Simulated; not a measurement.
# HoAs: what a guessed cell relaxes into

Where does this trial cell of HoAs go when cell and atoms are let free?

Program: an electronic-structure code. Level of theory: DFT PBE, scalar-relativistic, plane waves, PAW; 4f electrons in the core of a trivalent norm-conserving potential. These are calculated values, not measurements.

## Step 1: The system as given

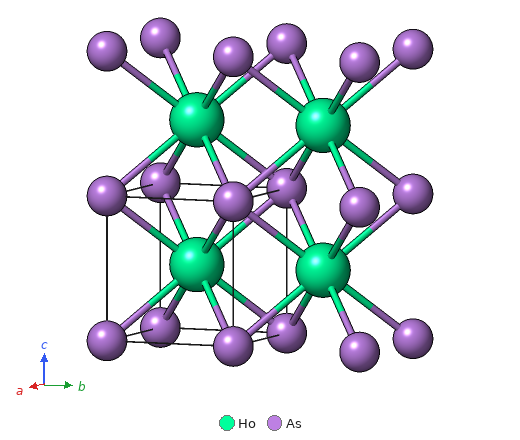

Start, viewed slightly off an axis; holmium green, arsenic purple. 1×2×2 cells are drawn. Atoms on the faces are drawn again on the opposite ones.

As a file:

```cif
data_structure
_symmetry_space_group_name_H-M 'P 1'
_symmetry_Int_Tables_number 1
_cell_length_a 3.5704
_cell_length_b 3.5704
_cell_length_c 3.7911
_cell_angle_alpha 90.000
_cell_angle_beta 90.000
_cell_angle_gamma 90.000
_cell_volume 48.33
loop_
_atom_site_label
_atom_site_type_symbol
_atom_site_fract_x
_atom_site_fract_y
_atom_site_fract_z
_atom_site_occupancy
Ho1 Ho 0.50000 0.50000 0.50000 1
As1 As 0.00000 0.00000 0.00000 1
```

The cell is invented: species swapped into a database cell of VRu (P4/mmm, No. 123), with Ho on the V sites and As on the Ru sites. Its size is a rough estimate.

## Step 2: The guess as it stands, on a coarse mesh

Input file input.yaml:

```yaml
crystal:
  lattice:
    - [3.57040684, 0.0, 0.0]
    - [0.0, 3.57040684, 0.0]
    - [0.0, 0.0, 3.79113162]
  atoms:
    - { symbol: Ho, position: [0.5, 0.5, 0.5] }
    - { symbol: As, position: [0.0, 0.0, 0.0] }
basis:
  ecutwfc: 690
kpoints:
  mp_grid: { grid: [6, 6, 4] }
hamiltonian:
  xc: pbe
  pseudopotentials:
    kind: paw
    paw: { Ho: "pseudopotentials/pbe/nc/lanthanide_3plus/Ho.nc.paw" }
scf:
  occupations: { method: gaussian, width: 0.1 }
  lower_state_search: "off"
output:
  forces: true
  stress: true
  eigenvalues: true
```

Launch:

```bash
$ dft run input.yaml --threads 1 --pin off --max-ram 2560MiB --backend cpu --events-out ev --progress --plain --runs-dir out
```

The program printed, shortened:

```text
[...]
SCF converged after 8 iterations
Free energy (F): -6059.499349 eV
[...]
E sigma→0 (E₀):  -6059.495504 eV
Entropy (-TS):   -0.007689 eV (-3.844 meV/atom)
Fermi energy:    11.537673 eV
[...]
--- Forces (eV/Å), atoms counted from 1 ---
  atom   1  Ho     0.00000000     0.00000000     0.00000000
  atom   2  As    -0.00000000     0.00000000     0.00000000
[...]
--- Stress (GPa, compression-positive) ---
       -4.665760       0.000000       0.000000
        0.000000      -4.665760       0.000000
        0.000000       0.000000      -7.576069
  P = ⅓ Tr σ = -5.6359 GPa (-56.359 kbar)
--- Band table (eV; the first three rows and the last of 30) ---
  k-point 0: bands = ["-38.2569", "-23.4038", "-23.4022", "-23.3817", "-23.3817", "-23.3717", "-12.9573", "-12.9106", "-12.9106", "-0.0666", "10.7722", "10.8835", "11.1338", "11.9425", "11.9425", "13.6487", "15.2227"]
[...]
```

Wall time 3.2 s (1 thread of Arm Neoverse V1, shared host); peak memory 0.32 GiB.

From the probe: pressure -5.6 GPa, largest force 0.00 eV/Å, gap on this mesh none (metal). A cheap, loose relaxation comes first.

## Step 3: Coarse relaxation

Edit input.yaml of step 2 so:

```diff
@@ -24 +24,6 @@
   eigenvalues: true
+relax:
+  adjacent_minimum: "off"
+  f_tol: 0.04
+  max_steps: 70
+  cell: { stress_tol: 0.4 }
```

Launch:

```bash
$ dft run input.yaml --threads 1 --pin off --max-ram 2560MiB --backend cpu --events-out ev --progress --plain --runs-dir out
```

The program printed:

```text
Warning: RAYON_NUM_THREADS=1 ignored (pool sized by the plan → 1); use --threads N
Ho: read from a norm-conserving record beside PAW files; such a site has no one-centre terms, and under a hybrid no exact exchange with its core (scaled_semilocal), whatever hamiltonian.pseudopotentials.frozen_core_exchange says
Engine: dft, aarch64-unknown-linux-gnu
Pseudopotentials: kind: paw
Pseudopotential: Ho, nc, valence charge 11, recommended cutoff 680.284656 eV (normal), <dir>
Pseudopotential: As, paw, valence charge 15, recommended cutoff 420 eV (normal), As.paw
Functional definition: PBE
  parameter kappa = 0.804
  parameter beta = 0.06672455060314922
  exchange = pbe_x(kappa = kappa, mu = beta*pi^2/3)
  correlation = pbe_c(beta = beta)
Crystal: 2 atoms, lattice volume = 48.329 Å³
Basis set: ecut = 690 eV, 1993 PW (Γ), exchange–correlation on 64×64×72 points (8 copies of the dense FFT grid, shifted against one another)
Bands: 17, of which v1, the nominal top of the filled ones, is band 13 counted from 1 (12 counted from 0)
Symmetry: 16 space group operations
Space group: P4/mmm (ITA 123), of the structure as read, at distance tolerance 3.6e-5 Å
k-points: 30 of 144
Non-local potential: Ho, projectors of the file, l = 0: 2, l = 1: 2, l = 2: 2, l = 3: 1
Non-local potential: As, projectors of the file, l = 0: 2, l = 1: 2, l = 2: 3, l = 3: 1
PAW form: soft (Blöchl's): semilocal exchange-correlation on the pseudo side does not see the compensation charge
PAW one-centre angular grid: As, 590 points (default); XC on 64 Gauss nodes
Initial density: superposition of atomic densities (chi_scale 0.1, normalization cell, long waves kept (reshape's long-wave potential 0.00 eV rms))
Initial wavefunctions: pseudopotential atomic-orbital guess
Functional: x = pbe(κ = 0.804, μ = 0.2195149727645171), c = pbe(β = 0.06672455060314922)
SCF iter   1: F=—  HF=-6059.741090 eV  |F-HF|=—  |Δ(HF+E_count)|=         —  Δρ=3.39e-2  dr2=8.35e-1  ethr=3.10e-3  ⟨swp⟩=5.7  Hψ=2331  notcnv=0
preconditioner: auto → Kerker (q_TF=auto, 2.460 Å⁻¹)  [metal: Δε(μ)=0.029 eV  Ē_g=6.606 eV  σ=0.100 eV  W_gap=0.16  n_scr=14 (ndim 8)  ℏωp=15.1 eV  f_vac=0.000  D(μ)=2.04/eV (n_scr^D=18)]
SCF iter   2: F=—  HF=-6059.552036 eV  |F-HF|=—  |Δ(HF+E_count)|=   1.89e-1  Δρ=1.77e-2  dr2=1.54e-1  ethr=3.10e-3  ⟨swp⟩=2.2  Hψ=854  notcnv=0
SCF iter   3: F=—  HF=-6059.505798 eV  |F-HF|=—  |Δ(HF+E_count)|=   4.62e-2  Δρ=7.52e-3  dr2=2.21e-2  ethr=5.92e-4  ⟨swp⟩=2.0  Hψ=991  notcnv=0
SCF iter   4: F=—  HF=-6059.499953 eV  |F-HF|=—  |Δ(HF+E_count)|=   5.84e-3  Δρ=2.77e-3  dr2=5.18e-3  ethr=8.49e-5  ⟨swp⟩=2.3  Hψ=1003  notcnv=0
SCF iter   5: F=—  HF=-6059.499320 eV  |F-HF|=—  |Δ(HF+E_count)|=   6.32e-4  Δρ=7.91e-4  dr2=4.60e-4  ethr=1.99e-5  ⟨swp⟩=2.1  Hψ=832  notcnv=0
SCF iter   6: F=—  HF=-6059.499350 eV  |F-HF|=—  |Δ(HF+E_count)|=   2.99e-5  Δρ=1.31e-4  dr2=7.81e-6  ethr=1.77e-6  ⟨swp⟩=2.1  Hψ=715  notcnv=0
SCF iter   7: F=—  HF=-6059.499349 eV  |F-HF|=—  |Δ(HF+E_count)|=   1.64e-6  Δρ=2.55e-5  dr2=3.10e-7  ethr=3.01e-8  ⟨swp⟩=2.6  Hψ=953  notcnv=0
SCF iter   8: F=-6059.499349 eV  HF=-6059.499349 eV  |F-HF|=8.25e-9  |Δ(HF+E_count)|=   4.30e-8  Δρ=5.47e-6  dr2=1.77e-8  ethr=3.85e-10  ⟨swp⟩=7.0  Hψ=2769  notcnv=0
SCF 1 converged in 8 iterations: F = -6059.499349 eV  dr2 = 1.77e-8
relax step   1: F+E_penalty+E_count = -6059.49934874 eV  Δ(F+E_penalty+E_count) = +0.000e0 eV  max|allowed force component| = 4.881e-30 eV/Å  Δτ_max = 0.0000 Å  P = -5.636 GPa  Ω = 48.329 Å³  (8 SCF iters, dr2 threshold 1.00e-7 eV, accepted)
Crystal: 2 atoms, lattice volume = 43.825 Å³
Basis set: ecut = 690 eV, 1815 PW (Γ), exchange–correlation on 64×64×72 points (8 copies of the dense FFT grid, shifted against one another)
Initial density: handed on by an earlier stage of this run
Initial wavefunctions: those handed on with the density
iter 1 solved again at ethr=5.64e-5 eV; its pass at ethr=3.10e-3 eV (dr2=1.47e-2 eV) is discarded
SCF iter   1: F=—  HF=-6059.576196 eV  |F-HF|=—  |Δ(HF+E_count)|=         —  Δρ=4.40e-3  dr2=1.46e-2  ethr=5.64e-5  ⟨swp⟩=2.1  Hψ=3592  notcnv=0
preconditioner: auto → none  [metal: Δε(μ)=0.020 eV  Ē_g=7.329 eV  σ=0.100 eV  W_gap=0.11  n_scr=6 (ndim 8)  ℏωp=15.9 eV  f_vac=0.000  D(μ)=1.89/eV (n_scr^D=18)]
SCF iter   2: F=—  HF=-6059.573363 eV  |F-HF|=—  |Δ(HF+E_count)|=   2.83e-3  Δρ=2.59e-3  dr2=4.69e-3  ethr=5.61e-5  ⟨swp⟩=2.3  Hψ=785  notcnv=0
SCF iter   3: F=—  HF=-6059.572452 eV  |F-HF|=—  |Δ(HF+E_count)|=   9.12e-4  Δρ=1.19e-3  dr2=3.58e-4  ethr=1.80e-5  ⟨swp⟩=2.1  Hψ=668  notcnv=0
SCF iter   4: F=—  HF=-6059.572566 eV  |F-HF|=—  |Δ(HF+E_count)|=   1.15e-4  Δρ=1.80e-4  dr2=1.22e-5  ethr=1.38e-6  ⟨swp⟩=2.5  Hψ=857  notcnv=0
SCF iter   5: F=—  HF=-6059.572570 eV  |F-HF|=—  |Δ(HF+E_count)|=   4.09e-6  Δρ=2.60e-5  dr2=1.51e-7  ethr=7.69e-10  ⟨swp⟩=6.5  Hψ=3119  notcnv=0
SCF iter   6: F=-6059.572570 eV  HF=-6059.572570 eV  |F-HF|=2.96e-10  |Δ(HF+E_count)|=   3.07e-8  Δρ=3.63e-6  dr2=2.49e-9  ethr=5.79e-10  ⟨swp⟩=3.0  Hψ=2028  notcnv=0
SCF 2 converged in 6 iterations: F = -6059.572570 eV  dr2 = 2.49e-9
relax step   2: F+E_penalty+E_count = -6059.57257050 eV  Δ(F+E_penalty+E_count) = -7.322e-2 eV  max|allowed force component| = 1.346e-29 eV/Å  Δτ_max = 0.0000 Å  P = +1.561 GPa  Ω = 43.825 Å³  energy of the carried Pulay correction = +1.641e-4 eV  (6 SCF iters, dr2 threshold 2.00e-7 eV, accepted)
Crystal: 2 atoms, lattice volume = 44.697 Å³
Basis set: ecut = 690 eV, 1847 PW (Γ), exchange–correlation on 64×64×72 points (8 copies of the dense FFT grid, shifted against one another)
iter 1 solved again at ethr=1.40e-5 eV; its pass at ethr=3.10e-3 eV (dr2=3.63e-3 eV) is discarded
SCF iter   1: F=—  HF=-6059.581756 eV  |F-HF|=—  |Δ(HF+E_count)|=         —  Δρ=2.25e-3  dr2=3.65e-3  ethr=1.40e-5  ⟨swp⟩=2.0  Hψ=3522  notcnv=0
preconditioner: auto → none  [metal: Δε(μ)=0.077 eV  Ē_g=7.302 eV  σ=0.100 eV  W_gap=0.41  n_scr=6 (ndim 8)  ℏωp=15.7 eV  f_vac=0.000  D(μ)=1.57/eV (n_scr^D=18)]
SCF iter   2: F=—  HF=-6059.581023 eV  |F-HF|=—  |Δ(HF+E_count)|=   7.33e-4  Δρ=1.03e-3  dr2=8.80e-4  ethr=1.40e-5  ⟨swp⟩=2.1  Hψ=757  notcnv=0
SCF iter   3: F=—  HF=-6059.580797 eV  |F-HF|=—  |Δ(HF+E_count)|=   2.26e-4  Δρ=4.56e-4  dr2=5.78e-5  ethr=3.38e-6  ⟨swp⟩=2.2  Hψ=760  notcnv=0
SCF iter   4: F=—  HF=-6059.580798 eV  |F-HF|=—  |Δ(HF+E_count)|=   1.56e-6  Δρ=1.27e-4  dr2=4.01e-6  ethr=2.22e-7  ⟨swp⟩=2.1  Hψ=695  notcnv=0
SCF iter   5: F=-6059.580800 eV  HF=-6059.580800 eV  |F-HF|=1.14e-8  |Δ(HF+E_count)|=   1.31e-6  Δρ=1.67e-5  dr2=8.39e-8  ethr=7.69e-10  ⟨swp⟩=5.5  Hψ=2956  notcnv=0
SCF 3 converged in 5 iterations: F = -6059.580800 eV  dr2 = 8.39e-8
relax step   3: F+E_penalty+E_count = -6059.58079966 eV  Δ(F+E_penalty+E_count) = -8.229e-3 eV  max|allowed force component| = 1.351e-29 eV/Å  Δτ_max = 0.0000 Å  P = -0.092 GPa  Ω = 44.697 Å³  energy of the carried Pulay correction = +1.304e-4 eV  (5 SCF iters, dr2 threshold 2.00e-7 eV, accepted)
[... 11 lines left out ...]
relax step   4: F+E_penalty+E_count = -6059.60486851 eV  Δ(F+E_penalty+E_count) = -2.407e-2 eV  max|allowed force component| = 2.219e-30 eV/Å  Δτ_max = 0.0000 Å  P = -1.503 GPa  Ω = 45.320 Å³  energy of the carried Pulay correction = +1.053e-4 eV  (6 SCF iters, dr2 threshold 2.00e-7 eV, accepted)
[... 11 lines left out ...]
relax step   5: F+E_penalty+E_count = -6059.71003551 eV  Δ(F+E_penalty+E_count) = -1.052e-1 eV  max|allowed force component| = 1.874e-30 eV/Å  Δτ_max = 0.0000 Å  P = -3.164 GPa  Ω = 45.634 Å³  energy of the carried Pulay correction = +9.079e-5 eV  (7 SCF iters, dr2 threshold 2.00e-7 eV, accepted)
[... 11 lines left out ...]
relax step   6: F+E_penalty+E_count = -6059.77633076 eV  Δ(F+E_penalty+E_count) = -6.630e-2 eV  max|allowed force component| = 2.958e-31 eV/Å  Δτ_max = 0.0000 Å  P = -1.746 GPa  Ω = 44.518 Å³  energy of the carried Pulay correction = +1.303e-4 eV  (6 SCF iters, dr2 threshold 2.00e-7 eV, accepted)
[... 10 lines left out ...]
relax step   7: F+E_penalty+E_count = -6059.78400507 eV  Δ(F+E_penalty+E_count) = -7.674e-3 eV  max|allowed force component| = 8.382e-30 eV/Å  Δτ_max = 0.0000 Å  P = +1.233 GPa  Ω = 42.973 Å³  energy of the carried Pulay correction = +1.906e-4 eV  (5 SCF iters, dr2 threshold 2.00e-7 eV, accepted)
[... 9 lines left out ...]
relax step   8: F+E_penalty+E_count = -6059.78689887 eV  Δ(F+E_penalty+E_count) = -2.894e-3 eV  max|allowed force component| = 4.832e-30 eV/Å  Δτ_max = 0.0000 Å  P = +0.036 GPa  Ω = 43.555 Å³  energy of the carried Pulay correction = +1.678e-4 eV  (4 SCF iters, dr2 threshold 2.00e-7 eV, accepted)
Basis set: ecut = 690 eV, 1797 PW (Γ), exchange–correlation on 64×64×54 points (8 copies of the dense FFT grid, shifted against one another)
Initial wavefunctions: pseudopotential atomic-orbital guess (no wavefunctions were taken with the density)
iter 1 solved again at ethr=1.87e-7 eV; its pass at ethr=3.10e-3 eV (dr2=4.86e-5 eV) is discarded
SCF iter   1: F=—  HF=-6059.787093 eV  |F-HF|=—  |Δ(HF+E_count)|=         —  Δρ=8.14e-5  dr2=3.22e-7  ethr=1.87e-7  ⟨swp⟩=4.0  Hψ=3952  notcnv=0
preconditioner: auto → none  [insulator: Δε(μ)=0.279 eV  Ē_g=7.559 eV  σ=0.100 eV  W_gap=0.78  n_scr=10 (ndim 8)  ℏωp=15.9 eV  f_vac=0.000  D(μ)=0.90/eV (n_scr^D=4)  ε∞_Penn≈5.4]
SCF iter   2: F=—  HF=-6059.787095 eV  |F-HF|=—  |Δ(HF+E_count)|=   2.28e-6  Δρ=4.17e-5  dr2=8.16e-8  ethr=1.24e-9  ⟨swp⟩=2.8  Hψ=963  notcnv=0
SCF iter   3: F=—  HF=-6059.787095 eV  |F-HF|=—  |Δ(HF+E_count)|=   3.36e-7  Δρ=1.08e-5  dr2=7.86e-9  ethr=3.14e-10  ⟨swp⟩=2.3  Hψ=848  notcnv=0
SCF iter   4: F=-6059.787095 eV  HF=-6059.787095 eV  |F-HF|=6.93e-10  |Δ(HF+E_count)|=   2.52e-8  Δρ=1.04e-6  dr2=7.58e-10  ethr=4.92e-12  ⟨swp⟩=7.0  Hψ=2537  notcnv=0
SCF 9 converged in 4 iterations: F = -6059.787095 eV  dr2 = 7.58e-10
relax step   9: F+E_penalty+E_count = -6059.78709549 eV  Δ(F+E_penalty+E_count) = -1.966e-4 eV  max|allowed force component| = 9.861e-32 eV/Å  Δτ_max = 0.0000 Å  P = +0.052 GPa  Ω = 43.555 Å³  stress off target by 6.96e-2 GPa  SCF on the basis re-selected at this cell (its energy is not comparable with the rows above)  (4 SCF iters)
basis re-selected at this cell: Δ(F+E_penalty+E_count) = -1.966e-4 eV, ΔP = +0.016 GPa vs the last step (what re-selecting the basis moved, of the pressure what is left beyond the Pulay correction that the steps carried, after the strain that the cell walked since its last selection, with what the two solves' SCF thresholds leave and, on support functions, any second-order correction that the steps lacked; it is no measure of the basis error at this ecutwfc). The dense FFT grid was sized anew with the basis: this SCF ran on 32×32×27 points, the steps before it on 32×32×36, so part of this shift can come from that change (see relax.cell in the input reference). This SCF's stress stands 6.96e-2 GPa from its target on what of the cell is left free (relax.cell.stress_tol is 4.00e-1 GPa) and its largest allowed force component is 9.86e-32 eV/Å (relax.f_tol is 4.00e-2 eV/Å): within both
SCF converged after 4 iterations
Free energy (F): -6059.787095 eV
Harris-Foulkes:  -6059.787095 eV  (|F-HF|=6.93e-10)
Internal energy: -6059.782619 eV  (E = F + TS)
E sigma→0 (E₀):  -6059.784857 eV
Entropy (-TS):   -0.004476 eV (-2.238 meV/atom)
Fermi energy:    12.869512 eV
--- Per-component energies (eV) ---
  E_band       = -292.639906
  E_kinetic    = 401.216835
  E_local      = -2096.413140  (includes V_loc(G=0)·N_el)
  E_nonlocal   = -656.343173
  E_hartree    = 1056.582398
  E_xc         = -382.903649
  E_vxc        = -286.048679  (∫ρ·V_xc dr)
  E_paw        = -1835.326880  (= ΣΔE_a)
  E_vpaw       = 231.783915  (= ΣTr[D̂ρ^β])
  E_aug_tail   = -0.000003  (compensation charges beyond the density's cutoff)
  E_ewald      = -2546.595007
  E_smearing   = -0.004476  (= −TS)
  E_closure    = 0.000000  (closes the sum)
  Σ components = -6059.787095   (vs F -6059.787095, Δ=0.00e0)
--- Forces (eV/Å), atoms counted from 1 ---
  atom   1  Ho     0.00000000     0.00000000     0.00000000
  atom   2  As     0.00000000     0.00000000     0.00000000
  max |Σ_I F_I| component: 1.97e-31 eV/Å
--- Stress (GPa, compression-positive) ---
        0.069596       0.000000       0.000000
        0.000000       0.069596       0.000000
        0.000000       0.000000       0.016692
  P = ⅓ Tr σ = 0.0520 GPa (0.520 kbar)
--- Band table (eV; the first three rows and the last of 30) ---
  k-point 0: bands = ["-36.2787", "-22.1406", "-22.1099", "-22.1099", "-22.0415", "-22.0363", "-11.0770", "-11.0770", "-10.6148", "0.7888", "11.9908", "12.0206", "12.3687", "12.3687", "15.2855", "16.1484", "16.2397"]
  k-point 1: bands = ["-36.2429", "-22.1294", "-22.1134", "-22.1134", "-22.0411", "-22.0359", "-11.1391", "-11.0179", "-11.0179", "1.6955", "10.2285", "12.0392", "12.0392", "12.6922", "15.0557", "16.6856", "17.8237"]
  k-point 2: bands = ["-36.2068", "-22.1182", "-22.1170", "-22.1170", "-22.0408", "-22.0355", "-11.6171", "-10.9577", "-10.9577", "3.1476", "7.2588", "11.5664", "11.5664", "13.7740", "17.2335", "18.6666", "18.9313"]
  k-point 29: bands = ["-36.1914", "-22.1183", "-22.1183", "-22.1162", "-22.0434", "-22.0307", "-11.5297", "-11.1295", "-11.1295", "4.1060", "8.2980", "8.8051", "8.8051", "16.8898", "16.8898", "18.1742", "18.8122"]
--- Relaxed structure (8 steps of the walk, 8 accepted, 1 SCFs on fresh bases) ---
  F+E_penalty+E_count = -6059.78709549 eV   max|allowed force component| = 9.861e-32 eV/Å   (the final SCF, on the basis selected at the relaxed cell)
  cell:  # Å, volume = 43.5548 Å³
    - [3.7296514778622285, 5.663410236802499e-34, 0.0]
    - [5.663410236802499e-34, 3.7296514778622285, 0.0]
    - [0.0, 0.0, 3.1311197953668377]
  atoms:
    - { symbol: Ho, position: [0.5, 0.5, 0.5] }
    - { symbol: As, position: [-1.5761023346730016e-34, 8.428354730871668e-37, 0.0] }
```

Wall time 31 s (1 thread of Arm Neoverse V1, shared host); peak memory 0.34 GiB.

The steps of the relaxation:

| step | E - E(step 1) (eV/cell) | largest force component (eV/Å) | pressure (GPa) | volume (Å³) |
| --- | --- | --- | --- | --- |
| 1 | 0.0000 | 0.0000 | -5.64 | 48.33 |
| 2 | -0.0732 | 0.0000 | 1.56 | 43.83 |
| 3 | -0.0815 | 0.0000 | -0.09 | 44.70 |
| 4 | -0.1055 | 0.0000 | -1.50 | 45.32 |
| 5 | -0.2107 | 0.0000 | -3.16 | 45.63 |
| 6 | -0.2770 | 0.0000 | -1.75 | 44.52 |
| 7 | -0.2847 | 0.0000 | 1.23 | 42.97 |
| 8 | -0.2876 | 0.0000 | 0.04 | 43.55 |
| 9 | -0.2877 | 0.0000 | 0.05 | 43.55 |

Step 1 is the start. Step 9 repeats the geometry before it on a plane-wave basis chosen anew for that cell, so its energy need not be comparable with the rows above.

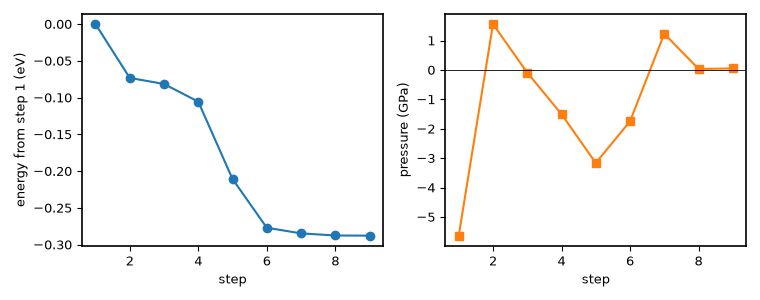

Energy and pressure along the relaxation.

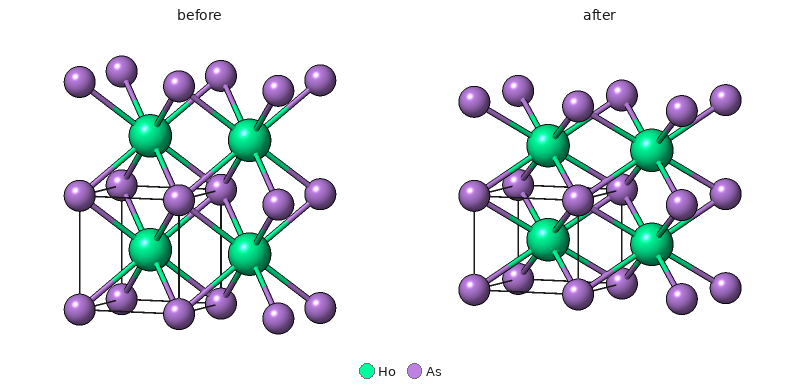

The structure before (left) and after (right) the relaxation, drawn at the same scale.

|  | before | after | change |
| --- | --- | --- | --- |
| a (Å) | 3.570 | 3.730 | +4.5 % |
| b (Å) | 3.570 | 3.730 | +4.5 % |
| c (Å) | 3.791 | 3.131 | -17.4 % |
| volume (Å³/atom) | 24.16 | 21.78 | -9.9 % |
| shortest distance (Å) | 3.157 | 3.067 | -2.9 % |
| space group (0.01 Å) | P4/mmm | P4/mmm | same |

Forces and stress were held to the start's 16 operations: a distortion of lower symmetry was not tested.

## Step 4: Coarse relaxation, continued

The end of the coarse run is made exact in the group found at a tolerance of 0.06 Å and reduced to its primitive cell.

Edit input.yaml of step 3 so:

```diff
@@ -2,5 +2,5 @@
   lattice:
-    - [3.57040684, 0.0, 0.0]
-    - [0.0, 3.57040684, 0.0]
-    - [0.0, 0.0, 3.79113162]
+    - [3.7296514779, 0.0, 0.0]
+    - [0.0, 3.7296514779, 0.0]
+    - [0.0, 0.0, 3.1311197954]
   atoms:
@@ -11,3 +11,3 @@
 kpoints:
-  mp_grid: { grid: [6, 6, 4] }
+  mp_grid: { grid: [6, 6, 6] }
 hamiltonian:
```

Launch:

```bash
$ dft run input.yaml --threads 1 --pin off --max-ram 2560MiB --backend cpu --events-out ev --progress --plain --runs-dir out
```

The program printed, shortened:

```text
[...]
relax step   4: F+E_penalty+E_count = -6059.62098072 eV  Δ(F+E_penalty+E_count) = -1.913e-4 eV  max|allowed force component| = 3.205e-30 eV/Å  Δτ_max = 0.0000 Å  P = -0.204 GPa  Ω = 44.425 Å³  stress off target by 2.44e-1 GPa  SCF on the basis re-selected at this cell (its energy is not [...]
SCF converged after 4 iterations
Free energy (F): -6059.620981 eV
[...]
E sigma→0 (E₀):  -6059.617756 eV
[...]
--- Relaxed structure (3 steps of the walk, 3 accepted, 1 SCFs on fresh bases) ---
  F+E_penalty+E_count = -6059.62098072 eV   max|allowed force component| = 3.205e-30 eV/Å   (the final SCF, on the basis selected at the relaxed cell)
  cell:  # Å, volume = 44.4252 Å³
    - [3.676143297636826, 0.0, 0.0]
    - [0.0, 3.676143297636826, 0.0]
    - [0.0, 0.0, 3.2873426297935806]
  atoms:
    - { symbol: Ho, position: [0.5, 0.5, 0.49999999999999994] }
    - { symbol: As, position: [4.841093956263343e-36, 8.068489927105572e-37, 0.0] }
```

Wall time 15 s (1 thread of Arm Neoverse V1, shared host); peak memory 0.34 GiB.

(Part 1 of 3 ends here.)
